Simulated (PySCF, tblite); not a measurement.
# C₇H₅N₃: excited states

Aim: compute the excited states of C₇H₅N₃ (`C=C=C=Cc1ncncn1`).

Computed with tblite 0.8.0 and PySCF 2.14.0 and routines of our own; the level stands in each step. Atoms count from 0.

## 1. The starting structure

15 atoms, charge 0, multiplicity 1; geometry from: force field or distance geometry start.

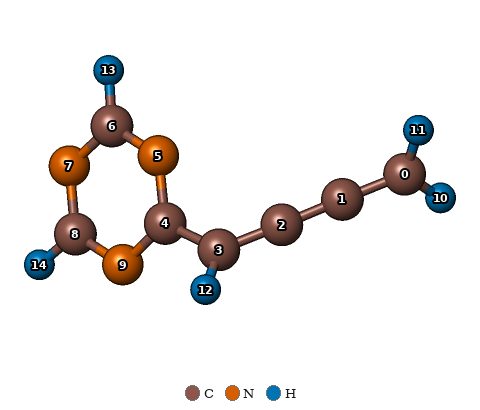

The starting geometry (carbon brown, nitrogen orange, hydrogen blue).

## 2. Geometry optimisation with GFN2-xTB

The job: settings as JSON, then the geometry in Å.

```
{"job": {"kind": "relax", "xc": "GFN2-xTB", "basis": "xTB"}, "charge": 0, "multiplicity": 1}
C      3.852800     0.357200    -0.268800
C      2.692400    -0.204700    -0.034900
C      1.564600    -0.774400     0.199300
C      0.387300    -1.332500     0.435000
C     -0.836200    -0.569600     0.249900
N     -0.904400     0.659800     0.757400
C     -1.959800     1.452900     0.635000
N     -3.024200     0.995000    -0.037600
C     -2.981300    -0.232400    -0.563400
N     -1.902400    -1.044900    -0.438000
H      4.262900     0.296800    -1.283400
H      4.364400     0.883700     0.533200
H      0.314600    -2.364300     0.802100
H     -1.955800     2.445000     1.079200
H     -3.879400    -0.559700    -1.109600
```

On the command line:

```
$ OMP_NUM_THREADS=1 python excited_run.py task.json out
```

The driver reads the jobs from task.json and runs them one after another.

The log of the run:

```text
step      E/eV     max force
  0    -710.45776    3.299
  1    -710.57669    5.687
  2    -710.77751    1.104
  3    -710.84430    0.811
  4    -710.95744    1.123
  5    -711.05540    1.407
  6    -711.19603    1.241
  7    -711.43636    1.214
  8    -711.70002    1.598
  9    -711.89811    1.088
 10    -712.02016    0.758
 11    -712.10233    1.022
 12    -712.18105    0.989
 13    -712.25443    0.680
 14    -712.30917    0.553
 15    -712.33614    0.516
 16    -712.37540    0.509
 17    -712.40973    0.540
 18    -712.44011    0.464
 19    -712.46133    0.390
 20    -712.48121    0.531
 21    -712.49609    0.555
 22    -712.51632    0.431
 23    -712.53392    0.344
 24    -712.56296    0.390
 25    -712.57916    0.386
 26    -712.60284    0.334
 27    -712.61212    0.249
 28    -712.61915    0.244
 29    -712.62616    0.257
 30    -712.63737    0.266
 31    -712.64779    0.203
 32    -712.65498    0.220
 33    -712.66269    0.261
 34    -712.67021    0.270
 35    -712.67672    0.271
 36    -712.68040    0.173
 37    -712.68331    0.147
 38    -712.68536    0.103
 39    -712.68775    0.101
 40    -712.68915    0.104
 41    -712.69097    0.114
 42    -712.69222    0.084
 43    -712.69340    0.073
 44    -712.69452    0.094
 45    -712.69612    0.117
 46    -712.69789    0.104
 47    -712.69953    0.112
 48    -712.70087    0.095
 49    -712.70224    0.105
 50    -712.70363    0.113
 51    -712.70523    0.085
 52    -712.70691    0.098
 53    -712.70897    0.121
 54    -712.71190    0.136
 55    -712.71633    0.166
 56    -712.72281    0.181
 57    -712.73178    0.232
 58    -712.74131    0.207
 59    -712.74651    0.188
 60    -712.74933    0.197
 61    -712.75061    0.305
 62    -712.75448    0.124
 63    -712.75683    0.121
 64    -712.75879    0.161
 65    -712.76100    0.133
 66    -712.76312    0.108
 67    -712.76636    0.121
 68    -712.76905    0.141
 69    -712.77103    0.199
 70    -712.77307    0.102
 71    -712.77489    0.110
 72    -712.77602    0.071
 73    -712.77666    0.071
 74    -712.77719    0.070
 75    -712.77756    0.052
 76    -712.77779    0.056
 77    -712.77805    0.048
 78    -712.77828    0.033
 79    -712.77843    0.031
 80    -712.77851    0.022
 81    -712.77858    0.016
 82    -712.77864    0.020
 83    -712.77869    0.017
 84    -712.77871    0.010
 85    -712.77872    0.007
```

Along the way: (not every step is listed)

```csv
step,energy from step 0 (eV),largest force (eV/Å)
0,0.0000,3.2988
1,-0.1189,5.6869
2,-0.3197,1.1038
3,-0.3865,0.8106
4,-0.4997,1.1233
5,-0.5976,1.4066
6,-0.7383,1.2408
7,-0.9786,1.2139
8,-1.2423,1.5979
15,-1.8784,0.5158
22,-2.0586,0.4315
29,-2.1684,0.2575
36,-2.2226,0.1731
43,-2.2356,0.0732
50,-2.2459,0.1126
57,-2.2740,0.2323
64,-2.3010,0.1608
71,-2.3171,0.1102
78,-2.3205,0.0335
80,-2.3207,0.0220
81,-2.3208,0.0163
82,-2.3209,0.0201
83,-2.3209,0.0170
84,-2.3210,0.0099
85,-2.3210,0.0071
```

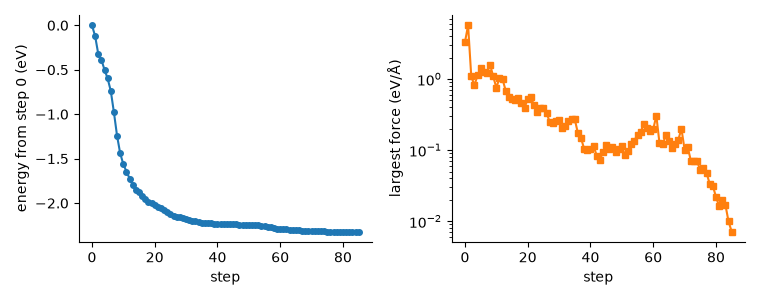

Energy and largest force along the relaxation.

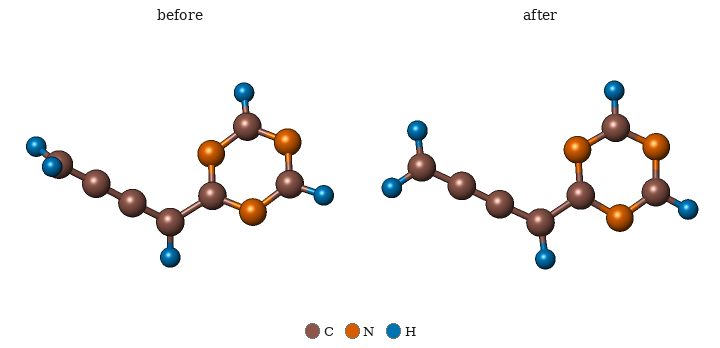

Before and after, at one scale.

Close pairs (by a distance rule), those that changed most:

```csv
bond,before (Å),after (Å),change (Å)
C8–N9,1.356,1.315,-0.041
C1–C2,1.285,1.254,-0.031
C0–H10,1.096,1.078,-0.018
C8–H14,1.101,1.084,-0.017
C3–H12,1.098,1.081,-0.016
C4–N9,1.355,1.339,-0.016
C6–N7,1.340,1.326,-0.014
N5–C6,1.326,1.314,-0.012
```

The end geometry stands in the next job.

## 3. Harmonic vibrations with GFN2-xTB

The job: settings as JSON, then the geometry in Å.

```
{"job": {"kind": "ir", "xc": "GFN2-xTB", "basis": "xTB"}, "charge": 0, "multiplicity": 1}
C      3.896534     0.357365     0.088815
C      2.705539    -0.188018     0.071306
C      1.573297    -0.727284     0.053792
C      0.365972    -1.265704     0.036913
C     -0.840607    -0.475299     0.049773
N     -0.752349     0.860184     0.081289
C     -1.900570     1.499200     0.091342
N     -3.101322     0.937628     0.070044
C     -3.082571    -0.386422     0.038893
N     -2.003788    -1.138493     0.028729
H      4.018615     1.428227     0.113816
H      4.792159    -0.243147     0.079622
H      0.226916    -2.337671     0.011002
H     -1.862724     2.581835     0.118928
H     -4.039515    -0.894412     0.021203
```

The log of the run:

```text
mode    cm-1     km/mol
  1      51.2      0.24
  2      63.6      0.44
  3     135.3      0.01
  4     217.5      1.25
  5     231.1      1.52
  6     269.8      1.27
  7     284.7      0.00
  8     368.5      1.52
  9     403.5      0.95
 10     486.3      0.13
 11     547.7      1.21
 12     615.6     20.69
 13     661.8     18.24
 14     770.8     29.96
 15     824.6     53.43
 16     846.8     16.95
 17     854.1     10.51
 18     875.4      0.48
 19     939.5      0.01
 20     962.8      4.76
 21     982.8      4.88
 22    1051.1     23.71
 23    1145.9      2.21
 24    1154.4      0.96
 25    1214.6      4.52
 26    1238.7      0.24
 27    1301.4     15.76
 28    1355.6      1.63
 29    1374.1     26.33
 30    1392.7    243.04
 31    1510.8    191.69
 32    1562.2    546.90
 33    1685.6     73.43
 34    2183.1     35.84
 35    3043.5     32.81
 36    3044.8     26.10
 37    3060.6      5.00
 38    3077.6      1.51
 39    3093.3      8.89
```

Which atoms move in the most intense modes:

```csv
cm⁻¹,km/mol,atoms
771,30.0,"C4 35 %, N5 14 %, N9 13 %"
825,53.4,"H12 58 %, C3 16 %, H10 11 %"
1393,243.0,"C4 39 %, C3 12 %"
1511,191.7,"C4 35 %, N7 19 %, C6 13 %, C8 12 %"
1562,546.9,"C6 30 %, C8 30 %, N5 14 %, N9 13 %"
1686,73.4,"C3 28 %, C2 24 %, C0 23 %, C1 21 %"
2183,35.8,"C1 48 %, C2 45 %"
3044,32.8,"H13 79 %, H14 14 %"
```

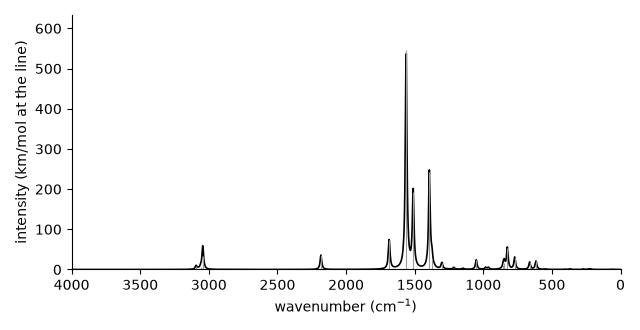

The infrared spectrum from these modes, unscaled. Lines are broadened to a width of 14 cm⁻¹ (Lorentzian).

## 4. Excited states: TDA CAM-B3LYP/def2-SVP

The job, as its differences from that of step 3:

```diff
@@ -1,2 +1,2 @@
-{"job": {"kind": "ir", "xc": "GFN2-xTB", "basis": "xTB"}, "charge": 0, "multiplicity": 1}
+{"job": {"kind": "states", "xc": "CAM-B3LYP", "basis": "def2-SVP", "tda": true, "soc": true, "nstates": 8, "ntriplets": 4, "nquad": 4}, "charge": 0, "multiplicity": 1}
 C      3.896534     0.357365     0.088815
```

Method: TDA CAM-B3LYP/def2-SVP excited states, vertical, gas phase, spin-orbit mean-field couplings.

The log of the run:

```text
coarse grid: 13888 points
cycle   1  E = -433.1992711542  dE =  2.254e+00  |g| = 5.757e-01  |ddm| = 4.935e+00
cycle   2  E = -433.2043745116  dE = -5.103e-03  |g| = 6.220e-01  |ddm| = 1.263e+00
cycle   3  E = -433.2813031327  dE = -7.693e-02  |g| = 4.884e-02  |ddm| = 5.668e-01
cycle   4  E = -433.2817712373  dE = -4.681e-04  |g| = 3.706e-02  |ddm| = 8.649e-02
cycle   5  E = -433.2820926515  dE = -3.214e-04  |g| = 1.318e-02  |ddm| = 4.814e-02
cycle   6  E = -433.2821373179  dE = -4.467e-05  |g| = 3.689e-03  |ddm| = 1.634e-02
cycle   7  E = -433.2821420650  dE = -4.747e-06  |g| = 1.460e-03  |ddm| = 5.622e-03
final grid: 138296 points
cycle   8  E = -433.3599147491  dE = -3.531e-05  |g| = 3.324e-03  |ddm| = 3.169e-02
cycle   9  E = -433.3599148545  dE = -1.053e-07  |g| = 3.502e-03  |ddm| = 6.423e-03
cycle  10  E = -433.3599175529  dE = -2.698e-06  |g| = 6.483e-04  |ddm| = 3.243e-03
cycle  11  E = -433.3599176606  dE = -1.077e-07  |g| = 2.287e-04  |ddm| = 8.536e-04
cycle  12  E = -433.3599176736  dE = -1.298e-08  |g| = 1.141e-04  |ddm| = 3.131e-04
cycle  13  E = -433.3599176769  dE = -3.237e-09  |g| = 1.642e-05  |ddm| = 1.195e-04
cycle  14  E = -433.3599176769  dE = -8.185e-11  |g| = 1.064e-05  |ddm| = 3.142e-05
converged SCF energy = -433.3599176769

Singlet excitations
state   eV       nm        f     d(h-e)  d(exc)  Lambda  PR(NTO)  |dmu|/D   mu/D   main configurations
  1   3.6712   337.7   0.00006   0.412   2.983   0.478   1.038    1.461    3.168   H-1->L 0.56, H-3->L 0.34
  2   4.1215   300.8   0.00045   1.033   3.265   0.471   1.060    3.799    2.116   H-3->L 0.35, H-1->L 0.35, H-2->L 0.20
  3   4.4540   278.4   0.00702   1.929   3.644   0.454   1.020    5.756    4.046   H-2->L 0.62, H-3->L 0.21, H-2->L+2 0.10
  4   4.8799   254.1   0.00827   0.700   2.463   0.427   1.026    1.844    3.540   H-1->L+1 0.73, H-2->L+1 0.13, H-3->L+1 0.12
  5   4.9033   252.9   1.13975   0.721   3.618   0.817   1.110                     H->L 0.93
  6   4.9687   249.5   0.00086   0.578   2.426   0.388   1.015                     H-2->L+1 0.77, H-3->L+1 0.18
  7   5.5897   221.8   0.02456   1.571   3.822   0.448   1.537                     H->L+1 0.71, H-5->L 0.10, H-4->L 0.09
  8   6.0559   204.7   0.00004   0.472   2.973   0.439   1.012                     H->L+3 0.96

Triplet excitations (Tamm-Dancoff)
state   eV     d(h-e)  d(exc)  Lambda  PR(NTO)   main configurations
  1   2.3111   0.085   3.157   0.827   1.064   H->L 0.92
  2   3.3500   0.424   2.932   0.479   1.038   H-1->L 0.52, H-3->L 0.37
  3   3.7936   1.006   3.122   0.454   1.080   H-2->L 0.41, H-1->L 0.26, H-3->L 0.14
  4   3.9654   1.535   3.326   0.466   1.174   H-3->L 0.35, H-2->L 0.26, H-1->L 0.11
S1 - T1 = 1.3601 eV

Spin-orbit couplings |<S|Hso|T>| (cm-1)
             T1       T2       T3       T4
S0        0.009    9.850   18.419   12.301
S1        2.302    0.128    4.242    3.415
S2        5.467    2.883    5.139   14.460
S3        1.213    4.500   15.494    5.585
S4        0.318    0.696    2.193    3.026
S5        0.016    2.825    6.177    3.392
S6        0.431    0.150    3.114    5.406
S7        0.056    0.907    1.991    1.220
S8        0.922    0.051    0.087    0.131
T1 sublevels (cm-1): 0.000 0.000 0.000   radiative rates (1/s): 4.28e-06 0.00036 0.00465
```

Wall time 63 s (1 thread of Arm Neoverse N1, shared host); peak memory 0.78 GiB.

Key values:

```csv
quantity,value
S1 less T1,1.36 eV
```

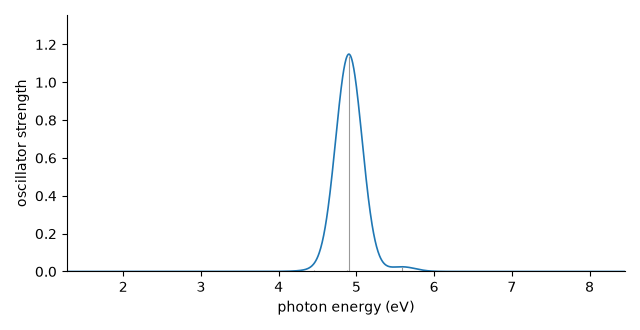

Absorption lines of the singlets. Lines are broadened to a width of 0.40 eV (Gaussian).

The fields below are evaluated on a grid from the run's orbitals.

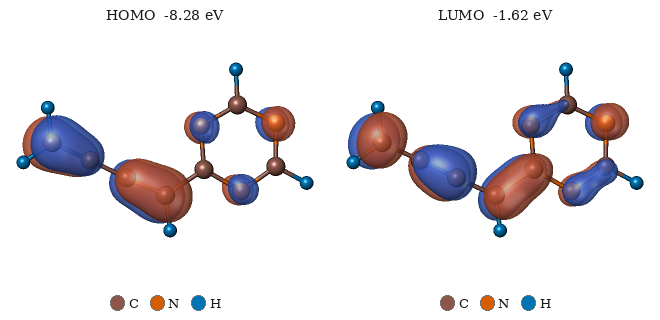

CAM-B3LYP/def2-SVP orbitals near the gap, drawn at the value that encloses 70 % of each; the two colours are the two signs.

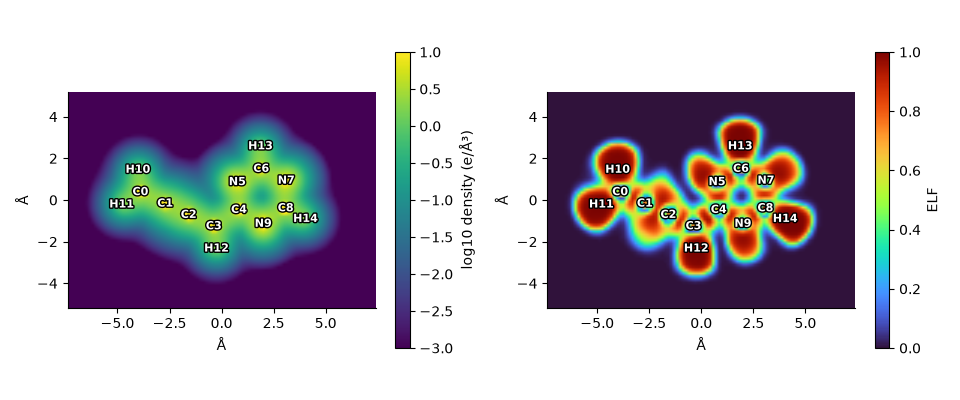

Density (left) and ELF (right) in a plane through or near 15 of the atoms.

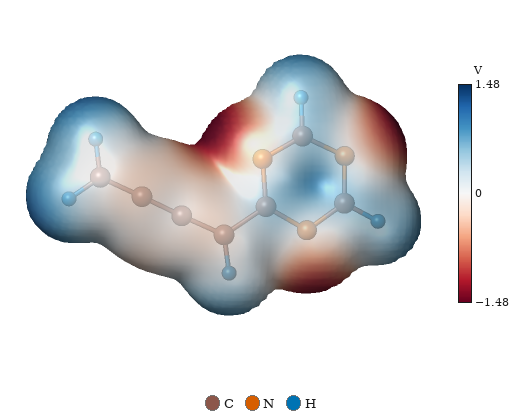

The potential that a unit positive charge feels on the 0.002 e/bohr³ surface, from -1.48 V near N5 to 1.07 V near H11.

## 5. Excited states: TDDFT B3LYP/def2-SVPD

The job, as its differences from that of step 4:

```diff
@@ -1,2 +1,2 @@
-{"job": {"kind": "states", "xc": "CAM-B3LYP", "basis": "def2-SVP", "tda": true, "soc": true, "nstates": 8, "ntriplets": 4, "nquad": 4}, "charge": 0, "multiplicity": 1}
+{"job": {"kind": "states", "xc": "B3LYP", "basis": "def2-SVPD", "tpa": true, "nstates": 6, "nquad": 5, "ntriplets": 0}, "charge": 0, "multiplicity": 1}
 C      3.896534     0.357365     0.088815
```

With the program's defaults for keys left out, this is: TDDFT B3LYP/def2-SVPD excited states, vertical, gas phase, two-photon moments by quadratic response.

The log of the run:

```text
coarse grid: 13888 points
cycle   1  E = -433.4738009503  dE =  1.894e+00  |g| = 5.276e-01  |ddm| = 1.924e+01
cycle   2  E = -433.4136169352  dE =  6.018e-02  |g| = 7.617e-01  |ddm| = 4.864e+00
cycle   3  E = -433.5385746187  dE = -1.250e-01  |g| = 8.638e-02  |ddm| = 2.227e+00
cycle   4  E = -433.5397283871  dE = -1.154e-03  |g| = 5.179e-02  |ddm| = 3.544e-01
cycle   5  E = -433.5402929307  dE = -5.645e-04  |g| = 2.437e-02  |ddm| = 1.264e-01
cycle   6  E = -433.5404504014  dE = -1.575e-04  |g| = 6.015e-03  |ddm| = 5.211e-02
cycle   7  E = -433.5404603157  dE = -9.914e-06  |g| = 2.158e-03  |ddm| = 1.638e-02
final grid: 138296 points
cycle   8  E = -433.6155643591  dE = -4.441e-05  |g| = 6.426e-03  |ddm| = 4.144e-01
cycle   9  E = -433.6155368193  dE =  2.754e-05  |g| = 1.205e-02  |ddm| = 3.798e-02
cycle  10  E = -433.6155738251  dE = -3.701e-05  |g| = 2.019e-03  |ddm| = 2.360e-02
cycle  11  E = -433.6155749775  dE = -1.152e-06  |g| = 5.619e-04  |ddm| = 5.388e-03
cycle  12  E = -433.6155750542  dE = -7.673e-08  |g| = 2.121e-04  |ddm| = 1.484e-03
cycle  13  E = -433.6155750644  dE = -1.013e-08  |g| = 9.317e-05  |ddm| = 6.342e-04
cycle  14  E = -433.6155750663  dE = -1.997e-09  |g| = 1.059e-05  |ddm| = 2.152e-04
cycle  15  E = -433.6155750664  dE = -1.512e-11  |g| = 6.177e-06  |ddm| = 4.219e-05
converged SCF energy = -433.6155750664

Singlet excitations
state   eV       nm        f     d(h-e)  d(exc)  Lambda  PR(NTO)  |dmu|/D   mu/D   delta(TPA)   sigma/GM   main configurations
  1   3.3672   368.2   0.00009   0.371   3.499   0.449   1.026    1.134    0.782        0.21      0.001   H-1->L 0.87, H-3->L 0.12
  2   3.6345   341.1   0.00021   0.730   3.532   0.478   1.038    2.092    0.482        1.00      0.005   H-3->L 0.64, H-2->L 0.23, H-1->L 0.11
  3   3.7777   328.2   0.00229   2.830   4.393   0.437   1.008    7.249    5.394       11.02      0.058   H-2->L 0.74, H-3->L 0.23
  4   4.2469   291.9   0.71214   0.945   3.886   0.801   1.169    1.904    3.757      245.99      1.625   H->L 0.95
  5   4.5281   273.8   0.00457   0.789   2.645   0.455   1.011    1.981    3.810        1.32      0.010   H-1->L+1 0.88
  6   4.6432   267.0   0.00028   0.560   2.510   0.411   1.009                                            H-2->L+1 0.91
```

Wall time 95 s (1 thread of Arm Neoverse N1, shared host); peak memory 0.93 GiB.

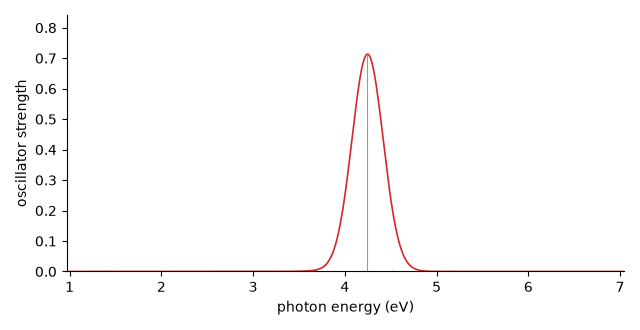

Absorption lines of the singlets. Lines are broadened to a width of 0.40 eV (Gaussian).

## 6. Excited states: TDA CAM-B3LYP/6-31G*

The job, as its differences from that of step 5:

```diff
@@ -1,2 +1,2 @@
-{"job": {"kind": "states", "xc": "B3LYP", "basis": "def2-SVPD", "tpa": true, "nstates": 6, "nquad": 5, "ntriplets": 0}, "charge": 0, "multiplicity": 1}
+{"job": {"kind": "states", "xc": "CAM-B3LYP", "basis": "6-31G*", "tda": true, "soc": true, "nstates": 8, "ntriplets": 4, "nquad": 4, "scf": {"guess": "sap"}}, "charge": 0, "multiplicity": 1}
 C      3.896534     0.357365     0.088815
```

Method: TDA CAM-B3LYP/6-31G* excited states, vertical, gas phase, spin-orbit mean-field couplings.

The log of the run:

```text
final grid: 138296 points
cycle   1  E = -427.3161132700  dE =  4.383e+00  |g| = 4.123e+00  |ddm| = 2.106e+01
cycle   2  E = -386.0943991994  dE =  4.122e+01  |g| = 9.474e+00  |ddm| = 2.435e+01
cycle   3  E = -432.6525364971  dE = -4.656e+01  |g| = 1.846e+00  |ddm| = 1.264e+01
cycle   4  E = -433.2625895466  dE = -6.101e-01  |g| = 1.221e+00  |ddm| = 3.321e+00
cycle   5  E = -433.6207213980  dE = -3.581e-01  |g| = 4.167e-01  |ddm| = 1.633e+00
cycle   6  E = -433.6670461590  dE = -4.632e-02  |g| = 7.002e-02  |ddm| = 4.666e-01
cycle   7  E = -433.6681052073  dE = -1.059e-03  |g| = 5.539e-02  |ddm| = 1.473e-01
cycle   8  E = -433.6688484350  dE = -7.432e-04  |g| = 5.470e-03  |ddm| = 5.340e-02
cycle   9  E = -433.6688675935  dE = -1.916e-05  |g| = 5.486e-03  |ddm| = 1.637e-02
cycle  10  E = -433.6688753845  dE = -7.791e-06  |g| = 2.343e-03  |ddm| = 7.483e-03
cycle  11  E = -433.6688774582  dE = -2.074e-06  |g| = 6.387e-04  |ddm| = 6.747e-03
cycle  12  E = -433.6688775739  dE = -1.158e-07  |g| = 2.623e-04  |ddm| = 1.025e-03
cycle  13  E = -433.6688775932  dE = -1.929e-08  |g| = 6.091e-05  |ddm| = 3.526e-04
cycle  14  E = -433.6688775953  dE = -2.067e-09  |g| = 2.767e-05  |ddm| = 1.599e-04
cycle  15  E = -433.6688775956  dE = -3.254e-10  |g| = 1.385e-05  |ddm| = 5.303e-05
converged SCF energy = -433.6688775956

Singlet excitations
state   eV       nm        f     d(h-e)  d(exc)  Lambda  PR(NTO)  |dmu|/D   mu/D   main configurations
  1   3.7050   334.6   0.00004   0.442   2.957   0.477   1.035    1.576    3.393   H-1->L 0.58, H-3->L 0.30
  2   4.1753   296.9   0.00047   1.034   3.249   0.471   1.055    3.787    1.991   H-1->L 0.33, H-3->L 0.33, H-2->L 0.24
  3   4.5126   274.8   0.00759   1.910   3.623   0.465   1.018    5.644    3.822   H-2->L 0.57, H-3->L 0.27, H-2->L+2 0.09
  4   4.9266   251.7   1.13075   0.751   3.610   0.816   1.107    2.289    4.116   H->L 0.93
  5   4.9410   250.9   0.00895   0.676   2.444   0.417   1.024                     H-1->L+1 0.68, H-2->L+1 0.19, H-3->L+1 0.11
  6   5.0281   246.6   0.00120   0.554   2.416   0.381   1.015                     H-2->L+1 0.68, H-3->L+1 0.26
  7   5.5920   221.7   0.02416   1.541   3.790   0.451   1.542                     H->L+1 0.70, H-5->L 0.11, H-4->L 0.09
  8   6.0457   205.1   0.00003   0.461   2.941   0.439   1.012                     H->L+3 0.96

Triplet excitations (Tamm-Dancoff)
state   eV     d(h-e)  d(exc)  Lambda  PR(NTO)   main configurations
  1   2.3116   0.088   3.141   0.825   1.064   H->L 0.91
  2   3.3822   0.449   2.908   0.477   1.033   H-1->L 0.54, H-3->L 0.33
  3   3.8572   1.003   3.114   0.459   1.073   H-2->L 0.42, H-1->L 0.27, H-3->L 0.13
  4   4.0399   1.550   3.327   0.469   1.170   H-3->L 0.39, H-2->L 0.25, H-1->L 0.09
S1 - T1 = 1.3935 eV

Spin-orbit couplings |<S|Hso|T>| (cm-1)
             T1       T2       T3       T4
S0        0.007    9.621   17.959   11.254
S1        2.128    0.125    3.875    3.238
S2        5.348    2.763    4.603   14.679
S3        1.112    4.033   15.596    4.981
S4        0.015    2.632    6.172    3.139
S5        0.302    0.576    2.048    2.889
S6        0.446    0.189    2.742    4.987
S7        0.056    0.882    1.960    1.076
S8        0.906    0.053    0.096    0.141
T1 sublevels (cm-1): 0.000 0.000 0.000   radiative rates (1/s): 5.3e-06 0.000571 0.00366
```

It took 56 s on 1 thread of Arm Neoverse N1, shared host; peak memory 0.75 GiB.

From this job:

```csv
quantity,value
S1 less T1,1.39 eV
```

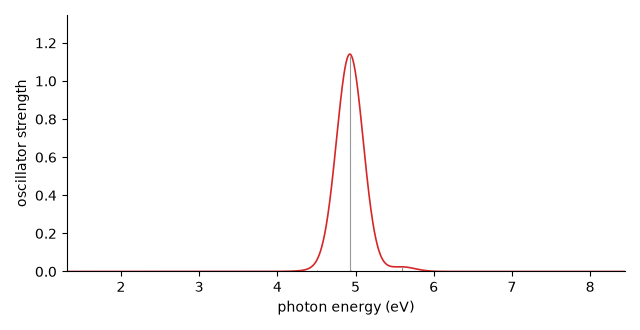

Absorption lines of the singlets. Lines are broadened to a width of 0.40 eV (Gaussian).

[end of part 1 of 2]
